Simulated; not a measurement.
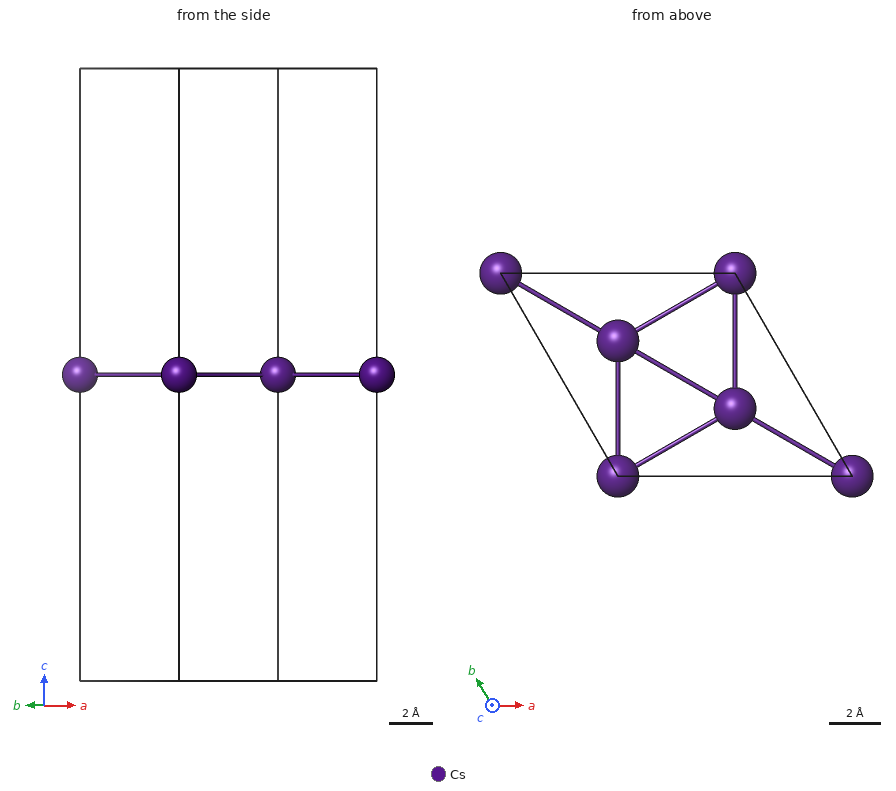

A ball-and-stick picture of a periodic sheet, seen from the side and from above. The surface normal points up in side views; the box is the simulation cell.

The cell holds 3 Cs.

Q: How far does the slab extend along the normal?

A: About 0.0 Å from the lowest to the highest atom, with about 29 Å of vacuum to the next image.

Q: Describe the coordination and connectivity.

A: Each Cs atom is coordinated by six Cs at about 5.4 Å. The contacts within bonding distance build Cs layers parallel to the surface.

Starting structure: a structure type filled with this element by a generator (whether the element takes this form wasn't checked). This is the structure after a relaxation with the program, DFT PBE, scalar-relativistic, plane waves, PAW.

Run time: the PBE cell relaxation behind this (3 atoms in its input) took 9.4 min of wall time on one thread of Intel Xeon at 2.5 GHz (Skylake/Cascade Lake), with a peak memory of 1.5 GiB. The host was shared, so the time is rough. The program was a development build.
